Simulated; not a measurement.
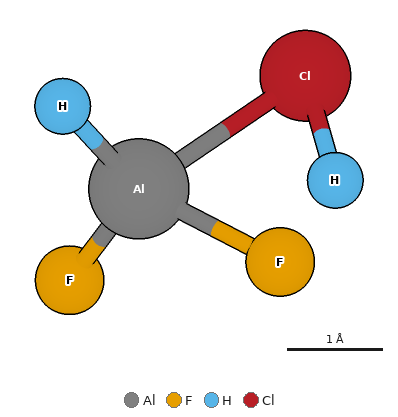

*The structure as given in the input (ball-and-stick view, seen at a tilt). Sticks mark near contacts.*

Bond lengths as drawn: Al–Cl 2.37 Å, Al–F 1.66 to 1.79 Å, Al–H 1.56 Å and Cl–H 1.47 Å.

Molecular dynamics, with input and output: AlH2ClF2 (part 1 of 5)

The run: molecular dynamics of AlH2ClF2. Method and program: RKS PBE0/def2-SVP.

It belongs to a series of runs on one base structure; here: dynamics from the highest image of the converged band.

### Input
```yaml
crystal:
  periodic: [false, false, false]
  atoms:
    - { symbol: Al, position_ang: [0.041462, -0.205602, 0.014198] }
    - { symbol: F, position_ang: [-0.001722, 0.026236, 1.785532] }
    - { symbol: H, position_ang: [1.373868, 0.19283, -0.697241] }
    - { symbol: F, position_ang: [-1.455667, 0.059084, -0.651426] }
    - { symbol: Cl, position_ang: [0.074482, -2.409234, 0.885472] }
    - { symbol: H, position_ang: [0.013878, -1.264115, 1.798663] }
basis:
  gaussian: { orbitals: def2-SVP }
hamiltonian:
  xc: pbe0
md:
  timestep: 0.5
  n_steps: 200
  ensemble: nve
  temperature: 100.0
  initial_velocities: maxwell_boltzmann
  seed: 5595
```

Hardware: 1 thread of Arm Neoverse V2, 24 GiB of memory available, shared host.

Launched with:
```bash
dft run input.yaml --threads 1 --pin off --max-ram 2048MiB --backend cpu --events-out ev --progress --plain --runs-dir out
```

### Output
```
Engine: dft, aarch64-unknown-linux-gnu
Functional definition: PBE0
  parameter a = 0.25
  parameter kappa = 0.804
  parameter beta = 0.06672455060314922
  exchange = (1 - a)*pbe_x(kappa = kappa, mu = beta*pi^2/3) + a*exact_x
  correlation = pbe_c(beta = beta)
725 factors; integrals over basis functions are off by at most 3.9e-4 eV
mean field evaluation 1: about -24564.3891 eV, gradient 4.2e1 eV
mean field evaluation 2: about -24560.0763 eV, gradient 6.9e1 eV
mean field evaluation 4: about -24567.2155 eV, gradient 1.5e0 eV
mean field evaluation 8: about -24567.2333 eV, gradient 1.6e-2 eV
mean field -24567.23328323 eV, -902.8291708897 hartree, gradient 3.1e-5 eV, S^2 0.000000; 0 other end points of the search recorded, 0 dependent functions left out
the calculation of the forces begins
reference -24567.23331104 eV, -902.8291719117 hartree; 25, 25 occupied and 49, 49 virtual orbitals, 725 factors
md step     0: t =     0.00 fs  T =   100.0 K  F+E_penalty+E_count = -24567.23328323 eV  E_kin = 0.051704 eV  conserved = -24567.18157923 eV  (24 SCF iters)
these checks for a lower state are left out or cut short: starts, cluster_reference, orbital_swaps, neighbouring_geometries, increment
725 factors; integrals over basis functions are off by at most 3.8e-4 eV
mean field evaluation 16: about -24567.2329 eV, gradient 2.5e-1 eV
mean field -24567.23304276 eV, -902.8291620529 hartree, gradient 6.0e-6 eV, S^2 0.000000; 0 other end points of the search recorded, 0 dependent functions left out
the calculation of the forces begins
reference -24567.23307056 eV, -902.8291630745 hartree; 25, 25 occupied and 49, 49 virtual orbitals, 725 factors
md step     1: t =     0.50 fs  T =    99.5 K  F+E_penalty+E_count = -24567.23304276 eV  E_kin = 0.051465 eV  conserved = -24567.18157811 eV  (24 SCF iters)
[... from here on the SCF iterations and repeated set-up lines of each step are left out, up to the last step ...]
md step     2: t =     1.00 fs  T =    98.1 K  F+E_penalty+E_count = -24567.23228881 eV  E_kin = 0.050715 eV  conserved = -24567.18157359 eV  (24 SCF iters)
md step     3: t =     1.50 fs  T =    95.8 K  F+E_penalty+E_count = -24567.23109405 eV  E_kin = 0.049528 eV  conserved = -24567.18156623 eV  (23 SCF iters)
md step     4: t =     2.00 fs  T =    92.9 K  F+E_penalty+E_count = -24567.22957406 eV  E_kin = 0.048017 eV  conserved = -24567.18155716 eV  (23 SCF iters)
md step     5: t =     2.50 fs  T =    89.6 K  F+E_penalty+E_count = -24567.22787279 eV  E_kin = 0.046325 eV  conserved = -24567.18154744 eV  (23 SCF iters)
md step     6: t =     3.00 fs  T =    86.3 K  F+E_penalty+E_count = -24567.22614454 eV  E_kin = 0.044606 eV  conserved = -24567.18153832 eV  (23 SCF iters)
md step     7: t =     3.50 fs  T =    83.2 K  F+E_penalty+E_count = -24567.22453377 eV  E_kin = 0.043003 eV  conserved = -24567.18153101 eV  (23 SCF iters)
md step     8: t =     4.00 fs  T =    80.5 K  F+E_penalty+E_count = -24567.22315645 eV  E_kin = 0.041630 eV  conserved = -24567.18152639 eV  (23 SCF iters)
md step     9: t =     4.50 fs  T =    78.4 K  F+E_penalty+E_count = -24567.22208590 eV  E_kin = 0.040561 eV  conserved = -24567.18152493 eV  (23 SCF iters)
md step    10: t =     5.00 fs  T =    77.0 K  F+E_penalty+E_count = -24567.22134562 eV  E_kin = 0.039819 eV  conserved = -24567.18152658 eV  (22 SCF iters)
md step    11: t =     5.50 fs  T =    76.2 K  F+E_penalty+E_count = -24567.22090984 eV  E_kin = 0.039379 eV  conserved = -24567.18153076 eV  (23 SCF iters)
md step    12: t =     6.00 fs  T =    75.8 K  F+E_penalty+E_count = -24567.22071195 eV  E_kin = 0.039175 eV  conserved = -24567.18153669 eV  (22 SCF iters)
md step    13: t =     6.50 fs  T =    75.7 K  F+E_penalty+E_count = -24567.22065817 eV  E_kin = 0.039115 eV  conserved = -24567.18154323 eV  (23 SCF iters)
md step    14: t =     7.00 fs  T =    75.6 K  F+E_penalty+E_count = -24567.22064482 eV  E_kin = 0.039096 eV  conserved = -24567.18154926 eV  (23 SCF iters)
md step    15: t =     7.50 fs  T =    75.5 K  F+E_penalty+E_count = -24567.22057538 eV  E_kin = 0.039022 eV  conserved = -24567.18155366 eV  (24 SCF iters)
md step    16: t =     8.00 fs  T =    75.1 K  F+E_penalty+E_count = -24567.22037607 eV  E_kin = 0.038820 eV  conserved = -24567.18155622 eV  (24 SCF iters)
md step    17: t =     8.50 fs  T =    74.4 K  F+E_penalty+E_count = -24567.22000476 eV  E_kin = 0.038448 eV  conserved = -24567.18155634 eV  (24 SCF iters)
md step    18: t =     9.00 fs  T =    73.3 K  F+E_penalty+E_count = -24567.21945707 eV  E_kin = 0.037903 eV  conserved = -24567.18155429 eV  (24 SCF iters)
md step    19: t =     9.50 fs  T =    72.0 K  F+E_penalty+E_count = -24567.21876464 eV  E_kin = 0.037215 eV  conserved = -24567.18155010 eV  (24 SCF iters)
md step    20: t =    10.00 fs  T =    70.5 K  F+E_penalty+E_count = -24567.21799069 eV  E_kin = 0.036446 eV  conserved = -24567.18154460 eV  (26 SCF iters)
md step    21: t =    10.50 fs  T =    69.0 K  F+E_penalty+E_count = -24567.21721992 eV  E_kin = 0.035681 eV  conserved = -24567.18153842 eV  (24 SCF iters)
md step    22: t =    11.00 fs  T =    67.7 K  F+E_penalty+E_count = -24567.21654773 eV  E_kin = 0.035015 eV  conserved = -24567.18153234 eV  (23 SCF iters)
md step    23: t =    11.50 fs  T =    66.8 K  F+E_penalty+E_count = -24567.21606823 eV  E_kin = 0.034541 eV  conserved = -24567.18152702 eV  (23 SCF iters)
md step    24: t =    12.00 fs  T =    66.4 K  F+E_penalty+E_count = -24567.21586328 eV  E_kin = 0.034340 eV  conserved = -24567.18152305 eV  (23 SCF iters)
md step    25: t =    12.50 fs  T =    66.7 K  F+E_penalty+E_count = -24567.21599348 eV  E_kin = 0.034473 eV  conserved = -24567.18152082 eV  (23 SCF iters)
md step    26: t =    13.00 fs  T =    67.6 K  F+E_penalty+E_count = -24567.21649201 eV  E_kin = 0.034972 eV  conserved = -24567.18152050 eV  (23 SCF iters)
md step    27: t =    13.50 fs  T =    69.3 K  F+E_penalty+E_count = -24567.21736192 eV  E_kin = 0.035840 eV  conserved = -24567.18152194 eV  (23 SCF iters)
md step    28: t =    14.00 fs  T =    71.7 K  F+E_penalty+E_count = -24567.21857743 eV  E_kin = 0.037052 eV  conserved = -24567.18152508 eV  (24 SCF iters)
md step    29: t =    14.50 fs  T =    74.6 K  F+E_penalty+E_count = -24567.22008781 eV  E_kin = 0.038558 eV  conserved = -24567.18152937 eV  (24 SCF iters)
md step    30: t =    15.00 fs  T =    77.9 K  F+E_penalty+E_count = -24567.22182513 eV  E_kin = 0.040291 eV  conserved = -24567.18153424 eV  (24 SCF iters)
md step    31: t =    15.50 fs  T =    81.6 K  F+E_penalty+E_count = -24567.22371343 eV  E_kin = 0.042174 eV  conserved = -24567.18153898 eV  (24 SCF iters)
md step    32: t =    16.00 fs  T =    85.4 K  F+E_penalty+E_count = -24567.22567900 eV  E_kin = 0.044136 eV  conserved = -24567.18154320 eV  (24 SCF iters)
md step    33: t =    16.50 fs  T =    89.2 K  F+E_penalty+E_count = -24567.22765912 eV  E_kin = 0.046113 eV  conserved = -24567.18154641 eV  (24 SCF iters)
md step    34: t =    17.00 fs  T =    93.0 K  F+E_penalty+E_count = -24567.22960930 eV  E_kin = 0.048061 eV  conserved = -24567.18154860 eV  (24 SCF iters)
md step    35: t =    17.50 fs  T =    96.6 K  F+E_penalty+E_count = -24567.23150562 eV  E_kin = 0.049956 eV  conserved = -24567.18154945 eV  (24 SCF iters)
md step    36: t =    18.00 fs  T =   100.2 K  F+E_penalty+E_count = -24567.23334436 eV  E_kin = 0.051795 eV  conserved = -24567.18154915 eV  (24 SCF iters)
md step    37: t =    18.50 fs  T =   103.6 K  F+E_penalty+E_count = -24567.23513737 eV  E_kin = 0.053588 eV  conserved = -24567.18154900 eV  (29 SCF iters)
md step    38: t =    19.00 fs  T =   107.1 K  F+E_penalty+E_count = -24567.23690163 eV  E_kin = 0.055352 eV  conserved = -24567.18154925 eV  (29 SCF iters)
md step    39: t =    19.50 fs  T =   110.4 K  F+E_penalty+E_count = -24567.23865119 eV  E_kin = 0.057101 eV  conserved = -24567.18155040 eV  (28 SCF iters)
md step    40: t =    20.00 fs  T =   113.8 K  F+E_penalty+E_count = -24567.24038904 eV  E_kin = 0.058836 eV  conserved = -24567.18155267 eV  (28 SCF iters)
md step    41: t =    20.50 fs  T =   117.1 K  F+E_penalty+E_count = -24567.24210368 eV  E_kin = 0.060548 eV  conserved = -24567.18155587 eV  (26 SCF iters)
md step    42: t =    21.00 fs  T =   120.3 K  F+E_penalty+E_count = -24567.24377198 eV  E_kin = 0.062213 eV  conserved = -24567.18155932 eV  (28 SCF iters)
md step    43: t =    21.50 fs  T =   123.4 K  F+E_penalty+E_count = -24567.24536885 eV  E_kin = 0.063807 eV  conserved = -24567.18156202 eV  (29 SCF iters)
md step    44: t =    22.00 fs  T =   126.3 K  F+E_penalty+E_count = -24567.24688207 eV  E_kin = 0.065319 eV  conserved = -24567.18156275 eV  (29 SCF iters)
md step    45: t =    22.50 fs  T =   129.1 K  F+E_penalty+E_count = -24567.24832913 eV  E_kin = 0.066769 eV  conserved = -24567.18156059 eV  (29 SCF iters)
md step    46: t =    23.00 fs  T =   131.9 K  F+E_penalty+E_count = -24567.24977032 eV  E_kin = 0.068215 eV  conserved = -24567.18155515 eV  (29 SCF iters)
md step    47: t =    23.50 fs  T =   134.9 K  F+E_penalty+E_count = -24567.25131289 eV  E_kin = 0.069766 eV  conserved = -24567.18154684 eV  (24 SCF iters)
md step    48: t =    24.00 fs  T =   138.4 K  F+E_penalty+E_count = -24567.25310179 eV  E_kin = 0.071565 eV  conserved = -24567.18153695 eV  (24 SCF iters)
md step    49: t =    24.50 fs  T =   142.7 K  F+E_penalty+E_count = -24567.25529697 eV  E_kin = 0.073769 eV  conserved = -24567.18152844 eV  (24 SCF iters)
md step    50: t =    25.00 fs  T =   148.0 K  F+E_penalty+E_count = -24567.25803648 eV  E_kin = 0.076513 eV  conserved = -24567.18152338 eV  (23 SCF iters)
md step    51: t =    25.50 fs  T =   154.5 K  F+E_penalty+E_count = -24567.26140052 eV  E_kin = 0.079877 eV  conserved = -24567.18152387 eV  (23 SCF iters)
md step    52: t =    26.00 fs  T =   162.2 K  F+E_penalty+E_count = -24567.26538112 eV  E_kin = 0.083851 eV  conserved = -24567.18153051 eV  (23 SCF iters)
md step    53: t =    26.50 fs  T =   170.8 K  F+E_penalty+E_count = -24567.26987152 eV  E_kin = 0.088329 eV  conserved = -24567.18154268 eV  (23 SCF iters)
md step    54: t =    27.00 fs  T =   180.1 K  F+E_penalty+E_count = -24567.27467813 eV  E_kin = 0.093120 eV  conserved = -24567.18155822 eV  (23 SCF iters)
md step    55: t =    27.50 fs  T =   189.5 K  F+E_penalty+E_count = -24567.27955495 eV  E_kin = 0.097981 eV  conserved = -24567.18157409 eV  (23 SCF iters)
md step    56: t =    28.00 fs  T =   198.6 K  F+E_penalty+E_count = -24567.28425101 eV  E_kin = 0.102664 eV  conserved = -24567.18158703 eV  (23 SCF iters)
md step    57: t =    28.50 fs  T =   206.9 K  F+E_penalty+E_count = -24567.28855990 eV  E_kin = 0.106965 eV  conserved = -24567.18159476 eV  (23 SCF iters)
md step    58: t =    29.00 fs  T =   214.2 K  F+E_penalty+E_count = -24567.29235827 eV  E_kin = 0.110762 eV  conserved = -24567.18159582 eV  (23 SCF iters)
md step    59: t =    29.50 fs  T =   220.6 K  F+E_penalty+E_count = -24567.29562823 eV  E_kin = 0.114038 eV  conserved = -24567.18159013 eV  (23 SCF iters)
md step    60: t =    30.00 fs  T =   226.1 K  F+E_penalty+E_count = -24567.29845911 eV  E_kin = 0.116881 eV  conserved = -24567.18157859 eV  (23 SCF iters)
md step    61: t =    30.50 fs  T =   231.1 K  F+E_penalty+E_count = -24567.30103193 eV  E_kin = 0.119469 eV  conserved = -24567.18156316 eV  (23 SCF iters)
md step    62: t =    31.00 fs  T =   236.0 K  F+E_penalty+E_count = -24567.30358914 eV  E_kin = 0.122043 eV  conserved = -24567.18154631 eV  (23 SCF iters)
md step    63: t =    31.50 fs  T =   241.5 K  F+E_penalty+E_count = -24567.30639543 eV  E_kin = 0.124865 eV  conserved = -24567.18153086 eV  (26 SCF iters)
md step    64: t =    32.00 fs  T =   247.9 K  F+E_penalty+E_count = -24567.30969289 eV  E_kin = 0.128173 eV  conserved = -24567.18151968 eV  (23 SCF iters)
md step    65: t =    32.50 fs  T =   255.6 K  F+E_penalty+E_count = -24567.31365489 eV  E_kin = 0.132139 eV  conserved = -24567.18151601 eV  (23 SCF iters)
md step    66: t =    33.00 fs  T =   264.6 K  F+E_penalty+E_count = -24567.31834031 eV  E_kin = 0.136818 eV  conserved = -24567.18152204 eV  (24 SCF iters)
md step    67: t =    33.50 fs  T =   274.9 K  F+E_penalty+E_count = -24567.32365760 eV  E_kin = 0.142118 eV  conserved = -24567.18153969 eV  (24 SCF iters)
md step    68: t =    34.00 fs  T =   285.8 K  F+E_penalty+E_count = -24567.32934292 eV  E_kin = 0.147775 eV  conserved = -24567.18156829 eV  (28 SCF iters)
md step    69: t =    34.50 fs  T =   296.6 K  F+E_penalty+E_count = -24567.33497154 eV  E_kin = 0.153367 eV  conserved = -24567.18160483 eV  (28 SCF iters)
md step    70: t =    35.00 fs  T =   306.3 K  F+E_penalty+E_count = -24567.34001405 eV  E_kin = 0.158372 eV  conserved = -24567.18164209 eV  (28 SCF iters)
md step    71: t =    35.50 fs  T =   313.9 K  F+E_penalty+E_count = -24567.34395290 eV  E_kin = 0.162284 eV  conserved = -24567.18166904 eV  (28 SCF iters)
md step    72: t =    36.00 fs  T =   318.7 K  F+E_penalty+E_count = -24567.34645259 eV  E_kin = 0.164780 eV  conserved = -24567.18167303 eV  (28 SCF iters)
md step    73: t =    36.50 fs  T =   320.9 K  F+E_penalty+E_count = -24567.34754424 eV  E_kin = 0.165898 eV  conserved = -24567.18164597 eV  (28 SCF iters)
md step    74: t =    37.00 fs  T =   321.3 K  F+E_penalty+E_count = -24567.34773924 eV  E_kin = 0.166149 eV  conserved = -24567.18158978 eV  (28 SCF iters)
md step    75: t =    37.50 fs  T =   321.9 K  F+E_penalty+E_count = -24567.34797504 eV  E_kin = 0.166453 eV  conserved = -24567.18152222 eV  (28 SCF iters)
md step    76: t =    38.00 fs  T =   324.7 K  F+E_penalty+E_count = -24567.34933190 eV  E_kin = 0.167860 eV  conserved = -24567.18147224 eV  (23 SCF iters)
md step    77: t =    38.50 fs  T =   331.0 K  F+E_penalty+E_count = -24567.35259080 eV  E_kin = 0.171124 eV  conserved = -24567.18146645 eV  (23 SCF iters)
md step    78: t =    39.00 fs  T =   341.0 K  F+E_penalty+E_count = -24567.35783595 eV  E_kin = 0.176323 eV  conserved = -24567.18151333 eV  (23 SCF iters)
md step    79: t =    39.50 fs  T =   353.4 K  F+E_penalty+E_count = -24567.36433568 eV  E_kin = 0.182739 eV  conserved = -24567.18159636 eV  (23 SCF iters)
md step    80: t =    40.00 fs  T =   365.8 K  F+E_penalty+E_count = -24567.37079699 eV  E_kin = 0.189115 eV  conserved = -24567.18168234 eV  (23 SCF iters)
md step    81: t =    40.50 fs  T =   375.5 K  F+E_penalty+E_count = -24567.37587029 eV  E_kin = 0.194131 eV  conserved = -24567.18173947 eV  (23 SCF iters)
md step    82: t =    41.00 fs  T =   380.8 K  F+E_penalty+E_count = -24567.37864595 eV  E_kin = 0.196896 eV  conserved = -24567.18175004 eV  (23 SCF iters)
md step    83: t =    41.50 fs  T =   381.4 K  F+E_penalty+E_count = -24567.37893465 eV  E_kin = 0.197220 eV  conserved = -24567.18171515 eV  (23 SCF iters)
md step    84: t =    42.00 fs  T =   378.3 K  F+E_penalty+E_count = -24567.37726336 eV  E_kin = 0.195614 eV  conserved = -24567.18164944 eV  (26 SCF iters)
md step    85: t =    42.50 fs  T =   373.4 K  F+E_penalty+E_count = -24567.37465479 eV  E_kin = 0.193082 eV  conserved = -24567.18157307 eV  (23 SCF iters)
md step    86: t =    43.00 fs  T =   369.0 K  F+E_penalty+E_count = -24567.37230740 eV  E_kin = 0.190801 eV  conserved = -24567.18150640 eV  (23 SCF iters)
md step    87: t =    43.50 fs  T =   367.1 K  F+E_penalty+E_count = -24567.37127255 eV  E_kin = 0.189807 eV  conserved = -24567.18146570 eV  (23 SCF iters)
md step    88: t =    44.00 fs  T =   368.9 K  F+E_penalty+E_count = -24567.37219175 eV  E_kin = 0.190730 eV  conserved = -24567.18146168 eV  (23 SCF iters)
md step    89: t =    44.50 fs  T =   374.5 K  F+E_penalty+E_count = -24567.37512535 eV  E_kin = 0.193627 eV  conserved = -24567.18149844 eV  (23 SCF iters)
md step    90: t =    45.00 fs  T =   382.8 K  F+E_penalty+E_count = -24567.37949691 eV  E_kin = 0.197926 eV  conserved = -24567.18157091 eV  (23 SCF iters)
md step    91: t =    45.50 fs  T =   391.7 K  F+E_penalty+E_count = -24567.38418603 eV  E_kin = 0.202523 eV  conserved = -24567.18166282 eV  (29 SCF iters)
md step    92: t =    46.00 fs  T =   398.5 K  F+E_penalty+E_count = -24567.38780027 eV  E_kin = 0.206054 eV  conserved = -24567.18174604 eV  (29 SCF iters)
md step    93: t =    46.50 fs  T =   401.0 K  F+E_penalty+E_count = -24567.38912450 eV  E_kin = 0.207339 eV  conserved = -24567.18178564 eV  (29 SCF iters)
md step    94: t =    47.00 fs  T =   398.2 K  F+E_penalty+E_count = -24567.38765454 eV  E_kin = 0.205900 eV  conserved = -24567.18175414 eV  (29 SCF iters)
md step    95: t =    47.50 fs  T =   391.3 K  F+E_penalty+E_count = -24567.38398984 eV  E_kin = 0.202337 eV  conserved = -24567.18165248 eV  (29 SCF iters)
md step    96: t =    48.00 fs  T =   383.4 K  F+E_penalty+E_count = -24567.37978008 eV  E_kin = 0.198257 eV  conserved = -24567.18152273 eV  (23 SCF iters)
md step    97: t =    48.50 fs  T =   378.4 K  F+E_penalty+E_count = -24567.37705832 eV  E_kin = 0.195624 eV  conserved = -24567.18143401 eV  (23 SCF iters)
md step    98: t =    49.00 fs  T =   378.6 K  F+E_penalty+E_count = -24567.37718973 eV  E_kin = 0.195748 eV  conserved = -24567.18144133 eV  (23 SCF iters)
md step    99: t =    49.50 fs  T =   383.9 K  F+E_penalty+E_count = -24567.38005789 eV  E_kin = 0.198513 eV  conserved = -24567.18154453 eV  (22 SCF iters)
md step   100: t =    50.00 fs  T =   391.4 K  F+E_penalty+E_count = -24567.38407519 eV  E_kin = 0.202388 eV  conserved = -24567.18168688 eV  (23 SCF iters)
md step   101: t =    50.50 fs  T =   397.0 K  F+E_penalty+E_count = -24567.38703691 eV  E_kin = 0.205243 eV  conserved = -24567.18179400 eV  (23 SCF iters)
md step   102: t =    51.00 fs  T =   397.3 K  F+E_penalty+E_count = -24567.38724859 eV  E_kin = 0.205429 eV  conserved = -24567.18181939 eV  (29 SCF iters)
md step   103: t =    51.50 fs  T =   391.6 K  F+E_penalty+E_count = -24567.38425917 eV  E_kin = 0.202498 eV  conserved = -24567.18176157 eV  (29 SCF iters)
md step   104: t =    52.00 fs  T =   381.5 K  F+E_penalty+E_count = -24567.37891852 eV  E_kin = 0.197266 eV  conserved = -24567.18165225 eV  (23 SCF iters)
md step   105: t =    52.50 fs  T =   370.1 K  F+E_penalty+E_count = -24567.37290475 eV  E_kin = 0.191369 eV  conserved = -24567.18153538 eV  (26 SCF iters)
md step   106: t =    53.00 fs  T =   360.9 K  F+E_penalty+E_count = -24567.36803940 eV  E_kin = 0.186589 eV  conserved = -24567.18145028 eV  (23 SCF iters)
md step   107: t =    53.50 fs  T =   356.3 K  F+E_penalty+E_count = -24567.36565830 eV  E_kin = 0.184235 eV  conserved = -24567.18142333 eV  (23 SCF iters)
md step   108: t =    54.00 fs  T =   357.3 K  F+E_penalty+E_count = -24567.36618321 eV  E_kin = 0.184718 eV  conserved = -24567.18146489 eV  (23 SCF iters)
md step   109: t =    54.50 fs  T =   362.4 K  F+E_penalty+E_count = -24567.36895767 eV  E_kin = 0.187390 eV  conserved = -24567.18156731 eV  (23 SCF iters)
md step   110: t =    55.00 fs  T =   368.8 K  F+E_penalty+E_count = -24567.37238449 eV  E_kin = 0.190682 eV  conserved = -24567.18170229 eV  (23 SCF iters)
md step   111: t =    55.50 fs  T =   372.5 K  F+E_penalty+E_count = -24567.37439378 eV  E_kin = 0.192572 eV  conserved = -24567.18182190 eV  (29 SCF iters)
md step   112: t =    56.00 fs  T =   370.1 K  F+E_penalty+E_count = -24567.37320748 eV  E_kin = 0.191338 eV  conserved = -24567.18186935 eV  (29 SCF iters)
md step   113: t =    56.50 fs  T =   360.5 K  F+E_penalty+E_count = -24567.36820611 eV  E_kin = 0.186399 eV  conserved = -24567.18180693 eV  (29 SCF iters)
```

Timing: the PBE0/def2-SVP dynamics run behind this (6 atoms in its input) took 7.6 min of wall time on one thread of Arm Neoverse V2. The machine was shared with other jobs. The program was a development build.
